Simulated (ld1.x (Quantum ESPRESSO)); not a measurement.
# Yb: generating and testing a PAW potential

Aim: build the potential from the settings below, then test how well it stands in for the atom: other configurations, scattering, ghost states and the plane-wave cutoff that it needs.

The numbers are computed with ld1.x (Quantum ESPRESSO) 7.5 (PBE, scalar-relativistic, spin-unpolarised reference atom).

### Step 1. The atom and the settings

Typed settings, in words:

```json
{
 "element": "ytterbium (Yb, Z = 70)",
 "type": "PAW",
 "frozen core": "[Xe]",
 "valence charge": "16",
 "reference configuration": "4f14 5d0 6s0 6p0 (charge +2)",
 "partial waves": "6s (bound, empty): rcut 2.75, rcutus 3.20 bohr; 6s channel at -0.35 Ry: rcut 2.75, rcutus 3.20 bohr; 6p (bound, empty): rcut 2.70, rcutus 3.10 bohr; 6p channel at -0.3 Ry: rcut 2.70, rcutus 3.10 bohr; 5d (bound, empty): rcut 2.30, rcutus 3.05 bohr; 5d channel at 3.8 Ry: rcut 2.30, rcutus 3.05 bohr; 4f (bound): rcut 1.10, rcutus 1.25 bohr; 4f channel at 0.4 Ry: rcut 1.10, rcutus 1.25 bohr",
 "local potential": "all-electron potential smoothed inside 2.10 bohr (lloc = -1)",
 "core correction": "Bessel-smoothed model core inside 1.25 bohr",
 "augmentation charge": "BESSEL, radius 1.15 bohr"
}
```

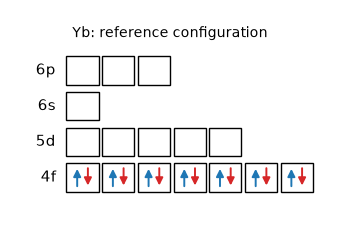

The outer shells as boxes. The arrows follow Hund's rule for the drawing; the calculation itself is spin-unpolarised.

The nodes and maxima of the atom's own shells, from an earlier all-electron run, set the scale for the radii.

All-electron outer shells of the reference configuration (PBE, scalar-relativistic, ld1.x):

```csv
shell,level (eV),outermost node (bohr),outermost maximum (bohr)
5s,-69.72,0.58,1.07
5p,-42.15,0.62,1.24
4f,-17.63,–,0.49
6s,-15.26,1.45,2.90
5d,-13.38,0.70,1.85
6p,-10.45,1.75,3.58
```

### Step 2. The generation run

The input, Yb.in:

```
 &input
   title='Yb', zed=70., rel=1, dft='PBE', iswitch=3,
   config='[Xe] 4f14 5d0 6s0 6p0',
   nld=4, rlderiv=3.50, eminld=-3.0, emaxld=5.0, deld=0.02
 /
 &inputp
   pseudotype=3, lpaw=.true., tm=.true., lloc=-1, rcloc=2.10,
   nlcc=.true., new_core_ps=.true., rcore=1.25,
   which_augfun='BESSEL', rmatch_augfun=1.15,
   file_pseudopw='Yb.UPF', file_wfcaegen='ae.wfc', file_wfcncgen='nc.wfc', file_beta='beta', file_chi='chi', file_wfcusgen='us.wfc'
 /
8
6S  1  0   0.00   0.00  2.75  3.20  0.0
6S  1  0   0.00  -0.35  2.75  3.20  0.0
6P  2  1   0.00   0.00  2.70  3.10  0.0
6P  2  1   0.00  -0.30  2.70  3.10  0.0
5D  3  2   0.00   0.00  2.30  3.05  0.0
5D  3  2   0.00   3.80  2.30  3.05  0.0
4F  4  3  14.00   0.00  1.10  1.25  0.0
4F  4  3   0.00   0.40  1.10  1.25  0.0
 &test
   configts(1)='4f14 5d0 6s0 6p0'
 /
```

Launch:

```sh
$ ld1.x < Yb.in > Yb.out
```

Output in Yb.out (without the banner and most projector matrices):

```text
     Program LD1 v.7.5
     --------------------------- All-electron run ----------------------------

     Yb
     scalar relativistic calculation

     atomic number is 70.00
     dft =PBE   lsd =0 sic =0 latt =0  beta=0.20 tr2=1.0E-14
     Exchange-correlation= PBE
                           (   1   4   3   4   0   0   0)
     mesh =1269 r(mesh) =  99.63413 a.u. xmin = -7.00 dx = 0.01250
     1 Ry =  13.60569312 eV, c = 137.03599908

     n l     nl                  e(Ry)          e(Ha)          e(eV)
     1 0     1S 1( 2.00)     -4502.5656     -2251.2828    -61260.5253
     2 0     2S 1( 2.00)      -763.7302      -381.8651    -10391.0783
     2 1     2P 1( 6.00)      -673.1642      -336.5821     -9158.8653
     3 0     3S 1( 2.00)      -172.9687       -86.4843     -2353.3584
     3 1     3P 1( 6.00)      -145.6731       -72.8365     -1981.9833
     4 0     4S 1( 2.00)       -34.8882       -17.4441      -474.6777
     4 1     4P 1( 6.00)       -25.9320       -12.9660      -352.8232
     3 2     3D 1(10.00)      -112.4673       -56.2336     -1530.1955
     5 0     5S 1( 2.00)        -5.1246        -2.5623       -69.7231
     5 1     5P 1( 6.00)        -3.0981        -1.5491       -42.1518
     4 2     4D 1(10.00)       -14.1502        -7.0751      -192.5235
     4 3     4F 1(14.00)        -1.2961        -0.6480       -17.6339
     5 2     5D 1( 0.00)        -0.9834        -0.4917       -13.3801
     6 0     6S 1( 0.00)        -1.1213        -0.5606       -15.2555
     6 1     6P 1( 0.00)        -0.7682        -0.3841       -10.4523

     final scf error:  2.8E-15 reached in  35 iterations

     Etot =  -28118.238054 Ry,  -14059.119027 Ha, -382568.118120 eV

     Ekin =   30646.788537 Ry,   15323.394269 Ha,  416970.800042 eV
     Encl =  -69148.372326 Ry,  -34574.186163 Ha, -940811.533821 eV
     Eh   =   10968.309603 Ry,    5484.154802 Ha,  149231.454542 eV
     Exc  =    -584.963869 Ry,    -292.481934 Ha,   -7958.838884 eV

     normalization and overlap integrals

     s(1S/1S) =  1.000000  <r> =   0.0197  <r2> =    0.0005  r(max) =   0.0123
     s(2S/2S) =  1.000000  <r> =   0.0833  <r2> =    0.0082  r(max) =   0.0708
     s(2P/2P) =  1.000000  <r> =   0.0741  <r2> =    0.0067  r(max) =   0.0572
     s(3S/3S) =  1.000000  <r> =   0.2167  <r2> =    0.0537  r(max) =   0.1997
     s(3P/3P) =  1.000000  <r> =   0.2162  <r2> =    0.0542  r(max) =   0.1972
     s(4S/4S) =  1.000000  <r> =   0.4879  <r2> =    0.2688  r(max) =   0.4557
     s(4P/4P) =  1.000000  <r> =   0.5183  <r2> =    0.3058  r(max) =   0.4790
     s(3D/3D) =  1.000000  <r> =   0.1961  <r2> =    0.0451  r(max) =   0.1595
     s(5S/5S) =  1.000000  <r> =   1.2073  <r2> =    1.6428  r(max) =   1.0661
     s(5P/5P) =  1.000000  <r> =   1.4402  <r2> =    2.3631  r(max) =   1.2386
     s(4D/4D) =  1.000000  <r> =   0.5602  <r2> =    0.3646  r(max) =   0.4912
     s(4F/4F) =  1.000000  <r> =   0.7802  <r2> =    0.8353  r(max) =   0.4851
     s(5D/5D) =  1.000000  <r> =   2.4237  <r2> =    6.9460  r(max) =   1.8478
     s(6S/6S) =  1.000000  <r> =   3.2266  <r2> =   11.6436  r(max) =   2.8980
     s(6P/6P) =  1.000000  <r> =   4.0229  <r2> =   18.1451  r(max) =   3.5841

     ------------------------ End of All-electron run ------------------------

     --------------------- Generating PAW atomic setup --------------------

      Generating local potential from pseudized AE potential:
      Matching radius rcloc =   2.1000

      Local pseudo, rcloc= 2.120 Estimated cut-off energy=     5.22 Ry

      Computing core charge for nlcc:

       r > 1.25 : true rho core
      Core charge pseudized with two Bessel functions
      Integrated core pseudo-charge :  12.24
      Wfc-us  6S rcutus= 3.163  Estimated cut-off energy=     4.63 Ry
      Wfc-us  6S rcutus= 3.163  Estimated cut-off energy=     6.14 Ry
      Wfc-us  6P rcutus= 3.085  Estimated cut-off energy=     7.47 Ry
      Wfc-us  6P rcutus= 3.085  Estimated cut-off energy=     8.04 Ry
      Wfc-us  5D rcutus= 3.085  Estimated cut-off energy=    12.23 Ry
      Wfc-us  5D rcutus= 3.085  Estimated cut-off energy=    16.74 Ry
      Wfc-us  4F rcutus= 1.254  Estimated cut-off energy=   101.08 Ry
      Wfc-us  4F rcutus= 1.254  Estimated cut-off energy=   158.68 Ry

     Required augmentation: BESSEL   radius:    1.150000
     Suggested rho cutoff for augmentation: 114.19 Ry

     Estimated PAW energy = -781.365457 Ryd

     The PAW screened D coefficients
     1.31071     1.14519     0.00000     0.00000     0.00000     0.00000
     0.00000     0.00000
     1.14519     1.00817     0.00000     0.00000     0.00000     0.00000
     0.00000     0.00000
     0.00000     0.00000     0.14982     0.19182     0.00000     0.00000
     0.00000     0.00000
     0.00000     0.00000     0.19182     0.24058     0.00000     0.00000
     0.00000     0.00000
     0.00000     0.00000     0.00000     0.00000    -0.30228    -0.08052
     0.00000     0.00000
     0.00000     0.00000     0.00000     0.00000    -0.08052     0.62350
     0.00000     0.00000
     0.00000     0.00000     0.00000     0.00000     0.00000     0.00000
    -5.02016    -3.14930
     0.00000     0.00000     0.00000     0.00000     0.00000     0.00000
    -3.14930    -2.96248

     The PAW descreened D coefficients (US)
    -3.44063    -2.95621     0.00000     0.00000     0.00000     0.00000
     0.00000     0.00000
    -2.95621    -2.53807     0.00000     0.00000     0.00000     0.00000
     0.00000     0.00000
     0.00000     0.00000     0.25535     0.12004     0.00000     0.00000
     0.00000     0.00000
     0.00000     0.00000     0.12004    -0.03756     0.00000     0.00000
     0.00000     0.00000
     0.00000     0.00000     0.00000     0.00000     4.26240     4.45023
     0.00000     0.00000
     0.00000     0.00000     0.00000     0.00000     4.45023     1.16824
     0.00000     0.00000
     0.00000     0.00000     0.00000     0.00000     0.00000     0.00000
    -0.92462    -1.34953
     0.00000     0.00000     0.00000     0.00000     0.00000     0.00000
    -1.34953    -2.27419

     ------------------- End of pseudopotential generation -------------------

     [... the all-electron block is printed once more ...]


     Computing logarithmic derivative in   3.51758
     Computing logarithmic derivative in   3.51758
     Computing the partial wave expansion
     R is outside the sphere for l=    0 j= 0.00
     R is outside the sphere for l=    0 j= 0.00
     R is outside the sphere for l=    1 j= 0.00
     R is outside the sphere for l=    1 j= 0.00
     R is outside the sphere for l=    2 j= 0.00
     R is outside the sphere for l=    2 j= 0.00
     R is outside the sphere for l=    3 j= 0.00
     R is outside the sphere for l=    3 j= 0.00

     ---------------------- Testing the pseudopotential ----------------------

     Yb
     scalar relativistic calculation

     atomic number is 70.00   valence charge is 16.00
     dft = SLA  PW   PBX  PBC   lsd =0 sic =0 latt =0  beta=0.20 tr2=1.0E-14
     mesh =1269 r(mesh) =  99.63413 xmin = -7.00 dx = 0.01250

     n l     nl             e AE (Ry)        e PS (Ry)    De AE-PS (Ry)
     4 3     4F   1(14.00)       -1.29606       -1.29609        0.00002
     3 2     5D   1( 0.00)       -0.98342       -0.98343        0.00002
     1 0     6S   1( 0.00)       -1.12126       -1.12128        0.00002
     2 1     6P   1( 0.00)       -0.76823       -0.76831        0.00008

     eps = 3.3E-15  iter = 13

     Etot =  -28118.238054 Ry,  -14059.119027 Ha, -382568.118120 eV
     Etotps =  -781.365463 Ry,    -390.682731 Ha,  -10631.018703 eV

     Ekin =     736.786604 Ry,     368.393302 Ha,   10024.492430 eV
     Encl =   -1171.848913 Ry,    -585.924457 Ha,  -15943.816701 eV
     Ehrt =     238.660674 Ry,     119.330337 Ha,    3247.143895 eV
     Ecxc =    -584.963828 Ry,    -292.481914 Ha,   -7958.838327 eV
     (Ecc =     -17.001734 Ry,      -8.500867 Ha,    -231.320374 eV)

     ---------------------- End of pseudopotential test ----------------------
```

Wall time 4.2 s (1 thread of Neoverse-V1, shared host). (Generation and the later configuration tests together.)

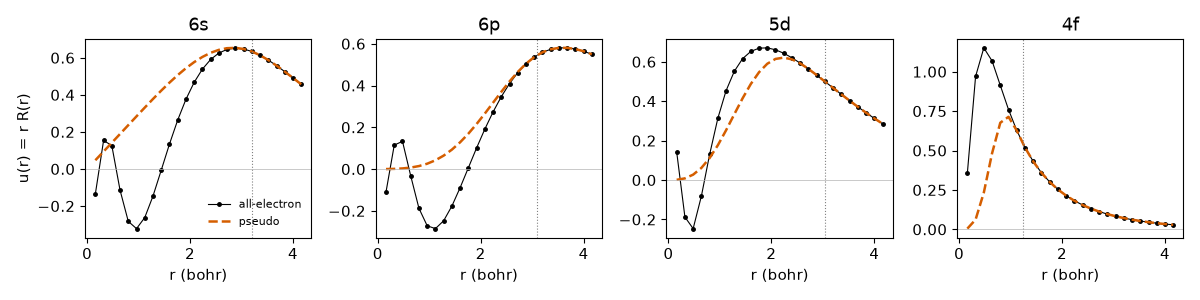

Bound waves of the atom and their pseudo partners (6s, 6p, 5d, 4f), with the matching radii dotted. The curves join 26 sampled radii, too few to resolve the innermost nodes.

### Step 3. Transferability test

The input, Yb.test.in:

```
 &input
   title='Yb', zed=70., rel=1, dft='PBE', iswitch=2,
   config='[Xe] 4f14 5d0 6s0 6p0'
 /
 &test
   file_pseudo='Yb.UPF', nconf=8,
   configts(1)='4f14 5d0 6s0 6p0',
   configts(2)='4f14 5d0 6s2 6p0',
   configts(3)='4f14 5d0 6s1 6p0',
   configts(4)='4f13 5d0 6s0 6p0',
   configts(5)='4f14 5d0 6s0 6p1',
   configts(6)='4f14 5d0 6s0 6p2',
   configts(7)='4f14 5d1 6s1 6p0',
   configts(8)='4f13 5d1 6s1 6p0'
 /
```

Launch:

```sh
$ ld1.x < Yb.test.in > Yb.test.out
```

Yb.test.out, the pseudopotential blocks, each with the warnings that came before it:

```text
     ---------------------- Testing the pseudopotential ----------------------

     Yb
     scalar relativistic calculation

     atomic number is 70.00   valence charge is 16.00
     dft =SLA  PW   PBX  PBC   lsd =0 sic =0 latt =0  beta=0.20 tr2=1.0E-14
     mesh =1269 r(mesh) =  99.63413 xmin = -7.00 dx = 0.01250

     n l     nl             e AE (Ry)        e PS (Ry)    De AE-PS (Ry)
     4 3     4F   1(14.00)       -1.29606       -1.29609        0.00002
     3 2     5D   1( 0.00)       -0.98342       -0.98343        0.00002
     1 0     6S   1( 0.00)       -1.12126       -1.12128        0.00002
     2 1     6P   1( 0.00)       -0.76823       -0.76831        0.00008

     eps = 3.3E-15  iter = 13

     Etot =  -28118.238053 Ry,  -14059.119027 Ha, -382568.118113 eV
     Etotps =  -781.365463 Ry,    -390.682731 Ha,  -10631.018703 eV

     Ekin =     736.786604 Ry,     368.393302 Ha,   10024.492430 eV
     Encl =   -1171.848913 Ry,    -585.924457 Ha,  -15943.816701 eV
     Ehrt =     238.660674 Ry,     119.330337 Ha,    3247.143895 eV
     Ecxc =    -584.963828 Ry,    -292.481914 Ha,   -7958.838327 eV
     (Ecc =     -17.001734 Ry,      -8.500867 Ha,    -231.320374 eV)

     ---------------------- End of pseudopotential test ----------------------

     BEWARE! Errors in PS-KS equations
     Warning: n=1, l=0 expected 0 nodes, found 1
     Warning: n=2, l=1 expected 0 nodes, found 5
     Warning: n=3, l=2 expected 0 nodes, found 4
     ---------------------- Testing the pseudopotential ----------------------

     Yb
     scalar relativistic calculation

     atomic number is 70.00   valence charge is 16.00
     dft =SLA  PW   PBX  PBC   lsd =0 sic =0 latt =0  beta=0.20 tr2=1.0E-14
     mesh =1269 r(mesh) =  99.63413 xmin = -7.00 dx = 0.01250

     n l     nl             e AE (Ry)        e PS (Ry)    De AE-PS (Ry)
     4 3     4F   1(14.00)       -0.22136       -0.22136        0.00000
     3 2     5D   1( 0.00)       -0.04894       -0.04894        0.00000
     1 0     6S   1( 2.00)       -0.28800       -0.28800        0.00000
     2 1     6P   1( 0.00)       -0.08127       -0.08127        0.00000

     eps = 4.2E-29  iter =  3

     Etot =  -28119.618122 Ry,  -14059.809061 Ha, -382586.894904 eV
     Etotps =  -531.431271 Ry,    -265.715636 Ha,   -7230.490794 eV
     dEtot_ae =      -1.380069 Ry
     dEtot_ps =     249.934191 Ry,   Delta E=    -251.314260 Ry

     Ekin =      -3.675073 Ry,      -1.837537 Ha,     -50.001922 eV
     Encl =       0.000000 Ry,       0.000000 Ha,       0.000000 eV
     Ehrt =       0.000000 Ry,       0.000000 Ha,       0.000000 eV
     Ecxc =    -527.756198 Ry,    -263.878099 Ha,   -7180.488872 eV
     (Ecc =     -17.001734 Ry,      -8.500867 Ha,    -231.320374 eV)

     ---------------------- End of pseudopotential test ----------------------

     ---------------------- Testing the pseudopotential ----------------------

     Yb
     scalar relativistic calculation

     atomic number is 70.00   valence charge is 16.00
     dft =SLA  PW   PBX  PBC   lsd =0 sic =0 latt =0  beta=0.20 tr2=1.0E-14
     mesh =1269 r(mesh) =  99.63413 xmin = -7.00 dx = 0.01250

     n l     nl             e AE (Ry)        e PS (Ry)    De AE-PS (Ry)
     4 3     4F   1(14.00)       -0.71593       -0.70118       -0.01475  !
     3 2     5D   1( 0.00)       -0.47471       -0.46941       -0.00529  !
     1 0     6S   1( 1.00)       -0.68165       -0.68192        0.00026
     2 1     6P   1( 0.00)       -0.40642       -0.40642        0.00000

     eps = 5.0E-15  iter = 13

     Etot =  -28119.138079 Ry,  -14059.569039 Ha, -382580.363581 eV
     Etotps =  -782.266173 Ry,    -391.133086 Ha,  -10643.273484 eV
     dEtot_ae =      -0.900025 Ry
     dEtot_ps =      -0.900710 Ry,   Delta E=       0.000685 Ry

     Ekin =     738.651100 Ry,     369.325550 Ha,   10049.860189 eV
     Encl =   -1182.864704 Ry,    -591.432352 Ha,  -16093.694174 eV
     Ehrt =     247.257873 Ry,     123.628937 Ha,    3364.114743 eV
     Ecxc =    -585.310441 Ry,    -292.655220 Ha,   -7963.554241 eV
     (Ecc =     -17.001734 Ry,      -8.500867 Ha,    -231.320374 eV)

     ---------------------- End of pseudopotential test ----------------------

     ---------------------- Testing the pseudopotential ----------------------

     Yb
     scalar relativistic calculation

     atomic number is 70.00   valence charge is 16.00
     dft =SLA  PW   PBX  PBC   lsd =0 sic =0 latt =0  beta=0.20 tr2=1.0E-14
     mesh =1269 r(mesh) =  99.63413 xmin = -7.00 dx = 0.01250

     n l     nl             e AE (Ry)        e PS (Ry)    De AE-PS (Ry)
     4 3     4F   1(13.00)       -2.64555       -2.83023        0.18468  !
     3 2     5D   1( 0.00)       -1.84198       -1.90328        0.06130  !
     1 0     6S   1( 0.00)       -1.78208       -1.82182        0.03973  !
     2 1     6P   1( 0.00)       -1.32428       -1.35683        0.03256  !

     eps = 2.4E-15  iter = 11

     Etot =  -28116.284060 Ry,  -14058.142030 Ha, -382541.532677 eV
     Etotps =  -779.331508 Ry,    -389.665754 Ha,  -10603.345336 eV
     dEtot_ae =       1.953994 Ry
     dEtot_ps =       2.033955 Ry,   Delta E=      -0.079961 Ry

     Ekin =     724.680095 Ry,     362.340047 Ha,    9859.774980 eV
     Encl =   -1138.751565 Ry,    -569.375782 Ha,  -15493.504336 eV
     Ehrt =     217.777037 Ry,     108.888519 Ha,    2963.007538 eV
     Ecxc =    -583.037075 Ry,    -291.518537 Ha,   -7932.623517 eV
     (Ecc =     -17.001734 Ry,      -8.500867 Ha,    -231.320374 eV)

     ---------------------- End of pseudopotential test ----------------------

     BEWARE! Errors in PS-KS equations
     ---------------------- Testing the pseudopotential ----------------------

     Yb
     scalar relativistic calculation

     atomic number is 70.00   valence charge is 16.00
     dft =SLA  PW   PBX  PBC   lsd =0 sic =0 latt =0  beta=0.20 tr2=1.0E-14
     mesh =1269 r(mesh) =  99.63413 xmin = -7.00 dx = 0.01250

     n l     nl             e AE (Ry)        e PS (Ry)    De AE-PS (Ry)
     4 3     4F   1(14.00)       -0.82539       -0.87964        0.05425  !
     3 2     5D   1( 0.00)       -0.55669       -0.55669        0.00000
     1 0     6S   1( 0.00)       -0.74517       -0.74517        0.00000
     2 1     6P   1( 1.00)       -0.46383       -0.77565        0.31182  !

     eps = 4.2E-15  iter = 47

     Etot =  -28118.859649 Ry,  -14059.429825 Ha, -382576.575353 eV
     Etotps =  -540.846783 Ry,    -270.423391 Ha,   -7358.595350 eV
     dEtot_ae =      -0.621596 Ry
     dEtot_ps =     240.518680 Ry,   Delta E=    -241.140276 Ry

     Ekin =     -13.090585 Ry,      -6.545292 Ha,    -178.106478 eV
     Encl =       0.000000 Ry,       0.000000 Ha,       0.000000 eV
     Ehrt =       0.000000 Ry,       0.000000 Ha,       0.000000 eV
     Ecxc =    -527.756198 Ry,    -263.878099 Ha,   -7180.488872 eV
     (Ecc =     -17.001734 Ry,      -8.500867 Ha,    -231.320374 eV)

     ---------------------- End of pseudopotential test ----------------------
```

5 tests gave no usable energy difference (4f14 5d0 6s2 6p0; 4f14 5d0 6s0 6p1; 4f14 5d0 6s0 6p2; 4f14 5d1 6s1 6p0; others); the test run stopped with "negative rho".

Excitation and ionisation energies from 4f14 5d0 6s0 6p0, with the error of the potential.

```csv
valence configuration,charge,ΔE all-electron (eV),error AE − PS (meV)
4f14 5d0 6s1 6p0,+1,-12.245,+9.3
4f13 5d0 6s0 6p0,+3,26.585,-1088
```

### Step 4. Logarithmic derivatives

Taken from the files of the generation run. The phase is arctan(r·u′/u) with u = r·R, unwrapped, with energies in Ry. A pole is an energy at which the radial function vanishes at the test radius. The pseudo phase is shifted by a multiple of π to meet the all-electron one at the reference energy. Levels narrower than the energy grid can be missing from the poles. The last column is the largest difference on the grid between −1 and +1 Ry.

```tsv
channel	radius (bohr)	reference (Ry)	poles AE	poles PS	window around the reference with phases within 0.05 rad (Ry)	largest difference near zero (rad)
s	3.52	-1.12	-0.18, 4.76	-2.85, -0.18, 4.03	-2.8 to 1.7	0.001
p	3.52	-0.77	0.80	-2.38, 0.81	-2.3 to 2.8	0.001
d	3.52	-0.98	-0.70, 2.64	-0.70, 2.64	the whole range	0.004
f	3.52	-1.30	-1.28, 1.49	-1.28, 1.49	below 3.2	0.000
```

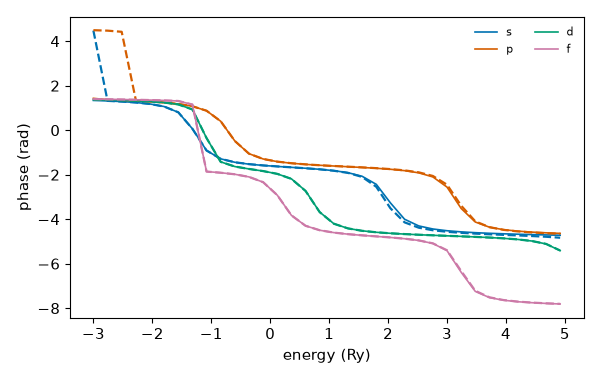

All-electron (solid) and pseudo (dashed) phases against energy.

### Step 5. Cutoff and ghost test in a Bessel basis

A separate test, outside the generator: the pseudo-atom's Hamiltonian at the reference potential is diagonalised in spherical Bessel functions j_l(qr) that vanish at 20 bohr, with q² up to the cutoff.

All-electron valence levels (Ry): 6s -1.1213, 6p -0.7682, 5d -0.9834, 4f -1.2961. The lowest levels of each channel (Ry) by cutoff; the last column sums, over occupied levels, occupation times the distance from the level at 400 Ry. A positive value at high cutoff is not a bound level.

```
cutoff (Ry)     s #1     s #2     p #1     p #2     d #1     f #1  Σ f·Δε (mRy)
          8  -1.6523  -1.1212  -1.9910  -0.7682  -0.9758  -0.2862       14138.0
         15  -2.7153  -1.1213  -2.3538  -0.7683  -0.9833  -0.2893       14095.1
         25  -2.8401  -1.1213  -2.3790  -0.7683  -0.9834  -0.3050       13875.5
         35  -2.8469  -1.1213  -2.3801  -0.7683  -0.9834  -0.6974        8382.2
         50  -2.8470  -1.1213  -2.3802  -0.7683  -0.9834  -1.1326        2288.6
         70  -2.8470  -1.1213  -2.3802  -0.7683  -0.9834  -1.2765         273.7
        100  -2.8470  -1.1213  -2.3802  -0.7683  -0.9834  -1.2946          21.3
        120  -2.8470  -1.1213  -2.3802  -0.7683  -0.9834  -1.2954          10.4
        140  -2.8470  -1.1213  -2.3802  -0.7683  -0.9834  -1.2959           3.1
        180  -2.8470  -1.1213  -2.3802  -0.7683  -0.9834  -1.2960           1.7
        200  -2.8470  -1.1213  -2.3802  -0.7683  -0.9834  -1.2960           0.7
        260  -2.8470  -1.1213  -2.3802  -0.7683  -0.9834  -1.2961           0.3
        400  -2.8470  -1.1213  -2.3802  -0.7683  -0.9834  -1.2961           0.0
```

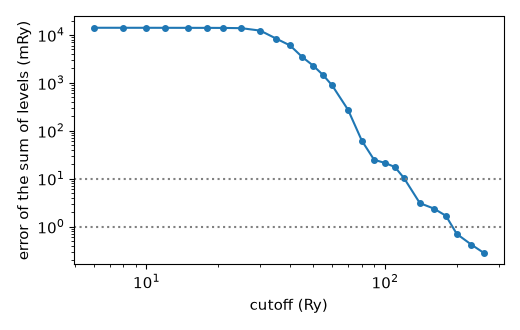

Occupation-weighted error of the valence levels against the cutoff; the dotted lines mark 10 and 1 mRy.

The sum stays within 10 mRy from 140 Ry and within 1 mRy from 200 Ry. The sum leaves out empty levels, which can need more. Ghost test: ghost states, bound below the all-electron valence or empty levels of the same l: s at -38.7 eV, p at -32.4 eV.

### Step 6. Results

| quantity | value |
| --- | --- |
| cutoffs for 10 and 1 mRy, occupied levels | 140 Ry and 200 Ry |
| bound ghosts | s at -38.74 eV, p at -32.38 eV |
| largest test error (AE − PS) | -1088 meV, for 4f13 5d0 6s0 6p0 (5 tests unsolved) |
| largest phase difference near zero energy, channels read | 0.004 rad |
| lowest eigenvalue of the overlap (Bessel basis) | 0.328 (s) |

**Reading.** It has a bound ghost (s, p), a state that the atom doesn't have, and that rules the file out. The worst unpolarised test, 4f13 5d0 6s0 6p0, is off by 1088 meV on 26.6 eV; by total energies transferability rates as poor. The test run broke off, so later configurations gave nothing; the verdict rests on few tests. The potential is very hard: the looser tolerance needs 140 Ry. Near zero energy the phases of the channels with partial waves agree within 0.004 rad. The pseudo curves have poles with no partner nearby in the atom's: s at -2.85 Ry, p at -2.38 Ry.
